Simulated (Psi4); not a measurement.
# C3H5F (2-fluoropropene), step by step

We compute a series of 10 runs (PBE-D4/def2-SVP, PBE0-D4/def2-TZVP, PBE-D4/def2-TZVPP, r2SCAN-D4/def2-TZVPP, B3LYP-D4/def2-TZVPP, PBE0-D4/def2-TZVPP, wB97M-V/def2-TZVPP, CCSD(T)/def2-TZVPP, and more) of C3H5F (2-fluoropropene). 

The results are computed with Psi4 1.11.

**1. The system as given**

C3H5F: 9 atoms, total charge 0, spin state singlet. As SMILES, `C=C(C)F`. Geometry: relaxed at GFN2-xTB, rattled. The run starts from this shape.

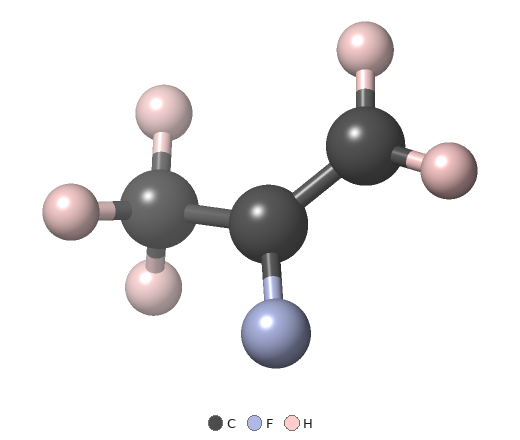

Viewed from a chosen angle; carbon dark grey, fluorine light blue, hydrogen pink.

**2. A geometry optimisation at PBE-D4/def2-SVP (density fitting) (run 1)**

Contents of calc.inp:

```
memory 3300 MB

molecule {
  0 1
  C     -0.619137     1.095841    -0.576840
  C     -0.006643    -0.070906    -0.502263
  C      0.458520    -0.747247     0.696701
  F      0.118567    -0.743467    -1.648970
  H     -1.030264     1.475120    -1.522083
  H     -0.748011     1.737258     0.360537
  H     -0.040617    -1.717216     0.818515
  H      1.541508    -0.949425     0.613940
  H      0.264522    -0.097239     1.639067
  symmetry c1
}

set basis def2-SVP
set scf_type df
set geom_maxiter 60
set max_force_g_convergence 0.0005

result, w = opt('pbe-d4', return_wfn=True)
```

Command:

```bash
psi4 -n 2 calc.inp calc.out
```

calc.out:

```text
[...]
  Running in c1 symmetry.
[...]
  Nuclear repulsion =  118.612025386883573
[...]
  Multiplicity = 1
[...]
  Nalpha       = 16
  Nbeta        = 16
[...]
    Number of basis functions: 81
[...]
   @DF-RKS iter   1:  -216.30816735687691    4.36195e-03   1.07015e-02 ADIIS/DIIS
[...]
   @DF-RKS iter   8:  -216.73212997132774   -7.38964e-13   2.90061e-09 DIIS
[...]
  @DF-RKS Final Energy:  -216.73212997132774
   => Energetics <=
    Nuclear Repulsion Energy =            117.1336017797393509
    One-Electron Energy =                -527.8996066182573941
    Two-Electron Energy =                 222.2875077017880585
    DFT Exchange-Correlation Energy =     -28.2490994724628557
    Empirical Dispersion Energy =          -0.0045333621349039
    VV10 Nonlocal Energy =                  0.0000000000000000
    Total Energy =                       -216.7321299713277369
[...]
  -Total Gradient:
     Atom            X                  Y                   Z
    ------   -----------------  -----------------  -----------------
       1        0.000241954284    -0.000389124466     0.000202006047
       2       -0.000230001181     0.000023705284    -0.000336349045
       3        0.000131599505     0.000252962276    -0.000042138626
       4        0.000033305994     0.000089322130     0.000094745825
       5       -0.000038554726     0.000079587703    -0.000001357764
       6       -0.000038510021     0.000086594680    -0.000013865789
       7       -0.000067083066    -0.000085099031     0.000035410161
       8       -0.000054772921    -0.000019797564     0.000056457422
       9        0.000015684500    -0.000022858105     0.000014359041
[...]
```

The script printed:

```text
Optimizer: Optimization complete!
```

It took 4.4 min on 2 threads of Intel Xeon at 2.50GHz (Skylake/Cascade Lake), shared host; peak memory 0.77 GiB.

The path in brief:

```csv
step,energy from the first frame kept (eV),largest force (eV/Å)
0,0.0000,2.8478
1,-0.1784,0.4091
2,-0.1825,0.0873
3,-0.1829,0.0258
```

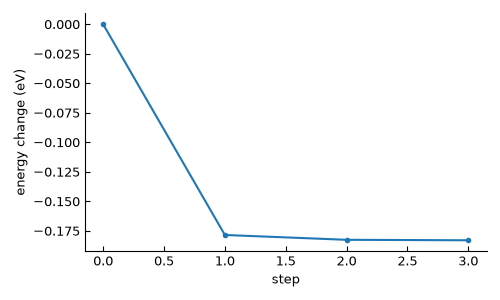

Energy along the run.

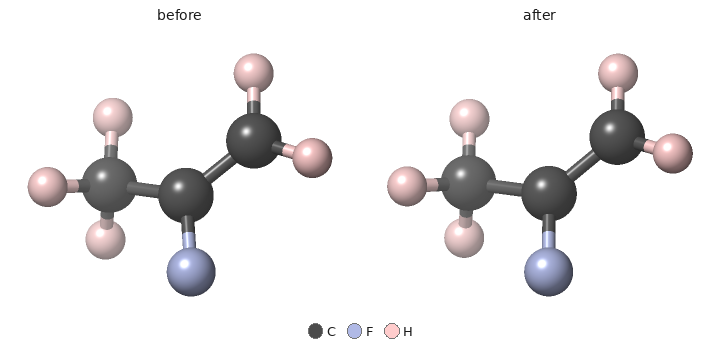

Before and after, at one scale.

After the run. Bond lengths: C1–C2 1.342 Å, C2–C3 1.493 Å, C2–F4 1.355 Å, C1–H5 1.099 Å, C1–H6 1.098 Å, C3–H7 1.111 Å, C3–H8 1.110 Å, C3–H9 1.105 Å. Some angles: C1–C2–C3 128.2°, C1–C2–F4 119.7°, C3–C2–F4 112.1°, C2–C1–H5 120.6°, C2–C1–H6 120.3°, C2–C3–H7 110.4°, C2–C3–H8 110.5°, C2–C3–H9 111.3°, H5–C1–H6 119.1°, H7–C3–H8 106.8°.

**3. A structure relaxation at PBE0-D4/def2-TZVP (density fitting) (run 2)**

Contents of c3h5f.inp:

```
memory 3300 MB

molecule {
  0 1
  C     -0.644515     1.144379    -0.587053
  C     -0.045918    -0.053959    -0.509909
  C      0.477547    -0.749178     0.703227
  F      0.142921    -0.783895    -1.636299
  H     -0.983729     1.539351    -1.554844
  H     -0.801789     1.743701     0.319039
  H     -0.026646    -1.729840     0.835734
  H      1.562469    -0.957805     0.593074
  H      0.320981    -0.141540     1.613064
  units angstrom
  symmetry c1
}

set basis def2-TZVP
set scf_type df
set geom_maxiter 50
set max_force_g_convergence 0.0002

optimize('pbe0-d4')
```

Command:

```bash
psi4 c3h5f.inp c3h5f.out -n 2
```

c3h5f.out:

```text
[...]
  Running in c1 symmetry.
[...]
  Nuclear repulsion =  117.133620295587988
[...]
  Multiplicity = 1
[...]
  Nalpha       = 16
  Nbeta        = 16
[...]
    Number of basis functions: 154
[...]
   @DF-RKS iter   1:  -216.67972466199947   -3.43058e-01   5.22125e-03 DIIS/ADIIS
[...]
   @DF-RKS iter   7:  -216.99868281125771   -2.27374e-12   1.48531e-09 DIIS
[...]
  @DF-RKS Final Energy:  -216.99868281125771
   => Energetics <=
    Nuclear Repulsion Energy =            118.4383748648626380
    One-Electron Energy =                -530.7841323774525790
    Two-Electron Energy =                 216.8745936234278986
    DFT Exchange-Correlation Energy =     -21.5237548596177888
    Empirical Dispersion Energy =          -0.0037640624778753
    VV10 Nonlocal Energy =                  0.0000000000000000
    Total Energy =                       -216.9986828112577086
[...]
  -Total Gradient:
     Atom            X                  Y                   Z
    ------   -----------------  -----------------  -----------------
       1       -0.000039497417     0.000068002472     0.000025212151
       2        0.000113177580    -0.000039447923    -0.000042954836
       3       -0.000040119230     0.000033828346    -0.000021646589
       4       -0.000042560877     0.000022857628     0.000031755621
       5        0.000011142558    -0.000026691611    -0.000005854018
       6       -0.000006829787    -0.000023929521     0.000004892682
       7        0.000019440792    -0.000001508477     0.000019598612
       8       -0.000017732456    -0.000012194230     0.000007009337
       9       -0.000001955916    -0.000004639707     0.000000820504
[...]
```

The script printed:

```text
Optimizer: Optimization complete!
```

It took 3.5 min on 2 threads of Intel Xeon at 2.50GHz (Skylake/Cascade Lake), shared host; peak memory 1.1 GiB.

Steps, from the record of the run:

```
step  energy from the first frame kept (eV)  largest force (eV/Å)
   0                                 0.0000                0.8002
   1                                -0.0437                0.1152
   2                                -0.0441                0.0281
   3                                -0.0441                0.0065
```

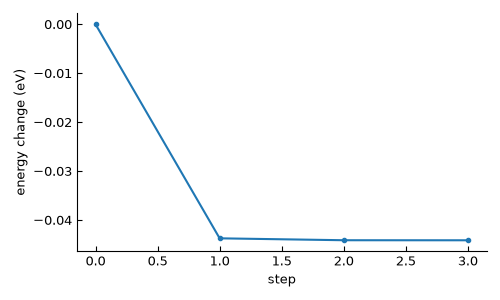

Energy along the run.

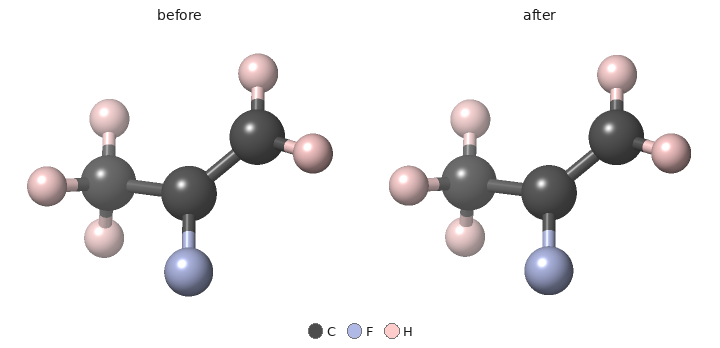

Before and after, at one scale.

After the run. Bond lengths: C1–C2 1.321 Å, C2–C3 1.480 Å, C2–F4 1.347 Å, C1–H5 1.082 Å, C1–H6 1.080 Å, C3–H7 1.093 Å, C3–H8 1.093 Å, C3–H9 1.089 Å. Some angles: C1–C2–C3 128.7°, C1–C2–F4 119.4°, C3–C2–F4 111.9°, C2–C1–H5 121.0°, C2–C1–H6 119.9°, C2–C3–H7 110.3°, C2–C3–H8 110.3°, C2–C3–H9 110.7°, H5–C1–H6 119.1°, H7–C3–H8 107.4°.

Runs 3 to 8 aren't shown in full; the table further down has their settings and results.

**4. A single-point energy at CCSD(T)/def2-TZVPP (density fitting, density fitting for correlation) (run 9)**

Contents of input.in:

```
memory 3300 MB

molecule {
  0 1
  C     -0.635405     1.128235    -0.588337
  C     -0.046041    -0.051195    -0.507051
  C      0.474746    -0.746012     0.691991
  F      0.138763    -0.776608    -1.627224
  H     -0.970476     1.518700    -1.539632
  H     -0.788381     1.716700     0.304754
  H     -0.025432    -1.709914     0.818854
  H      1.544283    -0.943749     0.580937
  H      0.316027    -0.143619     1.585119
  units angstrom
  symmetry c1
}

set basis def2-TZVPP
set scf_type df
set num_frozen_docc 4
set cc_type df

energy_value = energy("ccsd(t)")
```

Command:

```bash
psi4 input.in input.out -n 2
```

input.out:

```text
Psi4 1.11 release

    For method 'CCSD(T)', SCF Algorithm Type (re)set to DISK_DF.

   => Loading Basis Set <=

    Name: DEF2-TZVPP
    Role: ORBITAL
    Keyword: BASIS

         ---------------------------------------------------------
                                   SCF
                              RHF Reference
                        2 Threads,   3147 MiB Core
         ---------------------------------------------------------

  ==> Geometry <==

    Molecular point group: c1
    Full point group: C1

[... 94 lines left out ...]
   @DF-RHF iter   1:  -215.89948778460882   -6.37198e-01   2.38070e-03 DIIS/ADIIS
[... 7 lines left out ...]
   @DF-RHF iter   9:  -216.02127842232130   -3.24544e-08   1.75907e-07 DIIS
[... 39 lines left out ...]
    Two-Electron Energy =                 195.9818051284217688
[... 99 lines left out ...]
  CCSD iterations converged!
[... 12 lines left out ...]
      * CCSD total energy:                 -216.796948470153
[... 11 lines left out ...]
        *******************************************************
        *                                                     *
        *                      CCSD(T)                        *
        *                                                     *
        *******************************************************

        Using low-memory algorithm.

        num_threads:                      2
        available memory:        3147.13 mb
        memory requirements:       72.11 mb

        Number of abc combinations: 955860

        Computing (T) correction...

        % complete  total time
              10.0       162 s
              20.0       263 s
              30.0       355 s
              40.0       465 s
```

It took 19 min on 2 threads of Intel Xeon at 2.50GHz (Skylake/Cascade Lake), shared host.

Time ran out before the run finished.

**5. A single-point energy at MP2/def2-QZVPP (density fitting, density fitting for correlation) (run 10)**

Contents of input.inp:

```
memory 3300 MB

molecule {
  0 1
  C
  C 1 R2
  C 2 R3 1 A3
  F 2 R4 1 A4 3 D4
  H 1 R5 2 A5 4 D5
  H 1 R6 5 A6 2 D6
  H 3 R7 2 A7 1 D7
  H 3 R8 7 A8 2 D8
  H 3 R9 8 A9 7 D9

  R2 = 1.320989
  R3 = 1.480436
  A3 = 128.74269
  R4 = 1.34728
  A4 = 119.39091
  D4 = 179.94637
  R5 = 1.081526
  A5 = 120.97686
  D5 = -0.02257
  R6 = 1.080419
  A6 = 119.11555
  D6 = -179.9851
  R7 = 1.093334
  A7 = 110.29281
  D7 = 120.66712
  R8 = 1.093317
  A8 = 107.44957
  D8 = -120.24853
  R9 = 1.08892
  A9 = 109.02323
  D9 = 118.01408
  symmetry c1
}

set reference rhf
set scf_type df
set num_frozen_docc 4

e, wfn = energy("mp2/def2-QZVPP", return_wfn=True)
```

Command:

```bash
psi4 input.inp input.out -n 2
```

input.out:

```text
[...]
  Running in c1 symmetry.
[...]
  Nuclear repulsion =  118.438390599306246
[...]
  Multiplicity = 1
[...]
  Nalpha       = 16
  Nbeta        = 16
[...]
    Number of basis functions: 378
[...]
   @DF-RHF iter   1:  -215.90031430358323   -6.51949e-01   1.27524e-03 DIIS/ADIIS
[...]
   @DF-RHF iter  11:  -216.03102165706980   -6.03961e-11   3.46983e-09 DIIS
[...]
    Orbital Energies [Eh]
    ---------------------
    Doubly Occupied:
       1A    -26.298022     2A    -11.325365     3A    -11.237837
       4A    -11.220658     5A     -1.620101     6A     -1.078478
       7A     -0.966134     8A     -0.802511     9A     -0.702966
      10A     -0.690981    11A     -0.677955    12A     -0.582070
      13A     -0.577419    14A     -0.559746    15A     -0.537468
      16A     -0.368186
[...]
  @DF-RHF Final Energy:  -216.03102165706980
   => Energetics <=
    Nuclear Repulsion Energy =            118.4383905993062456
    One-Electron Energy =                -530.4470317479607502
    Two-Electron Energy =                 195.9776194915847327
    Total Energy =                       -216.0310216570698003
[...]
 Multipole Moments:
 ------------------------------------------------------------------------------------
     Multipole            Electronic (a.u.)      Nuclear  (a.u.)        Total (a.u.)
 ------------------------------------------------------------------------------------
 L = 1.  Multiply by 2.5417464519 to convert [e a0] to [Debye]
 Dipole X            :          0.0019165           -0.0020774           -0.0001609
 Dipole Y            :          4.7517747           -5.4354854           -0.6837107
 Dipole Z            :          1.2102666           -1.3037801           -0.0935134
 Magnitude           :                                                    0.6900762
[...]
```

Wall time 46 s (2 threads of Intel Xeon at 2.50GHz (Skylake/Cascade Lake), shared host); peak memory 1.2 GiB.

**6. Overview of the runs**

| run | level | geom maxiter | max force g convergence | energy (Eh) | wall time |
| --- | --- | --- | --- | --- | --- |
| 1 | PBE-D4/def2-SVP (density fitting) | 60 | 0.0005 | -216.732130 | 4.4 min |
| 2 | PBE0-D4/def2-TZVP (density fitting) | 50 | 0.0002 | -216.998683 | 3.5 min |
| 3 | PBE0-D4/def2-TZVP (density fitting) | – | – | timeout | 30 min |
| 4 | PBE-D4/def2-TZVPP (density fitting) | – | – | timeout | 2 min |
| 5 | r2SCAN-D4/def2-TZVPP (density fitting) | – | – | timeout | 2 min |
| 6 | B3LYP-D4/def2-TZVPP (density fitting) | – | – | -217.253851 | 1.7 min |
| 7 | PBE0-D4/def2-TZVPP (density fitting) | – | – | -217.000356 | 92 s |
| 8 | wB97M-V/def2-TZVPP (density fitting) | – | – | timeout | 2 min |
| 9 | CCSD(T)/def2-TZVPP (density fitting, density fitting for correlation) | – | – | timeout | 19 min |
| 10 | MP2/def2-QZVPP (density fitting, density fitting for correlation) | – | – | -216.832569 | 46 s |

**7. Summary of results**

| quantity | value |
| --- | --- |
| run 10, MP2/def2-QZVPP: total energy | -216.83257 Eh |
| run 10, MP2/def2-QZVPP: HOMO energy (Hartree–Fock orbitals) | -10.02 eV |
| run 10, MP2/def2-QZVPP: LUMO energy (Hartree–Fock orbitals) | 2.86 eV |
| run 10, MP2/def2-QZVPP: HOMO–LUMO gap (Hartree–Fock orbitals) | 12.88 eV |
| run 10, MP2/def2-QZVPP: correlation energy (4 core orbitals frozen) | -801.5 mEh |

**Reading.** Totals of different functionals can't be ranked against each other. All runs together took 68 min, the longest 30 min. 5 of the 10 runs did not end normally.
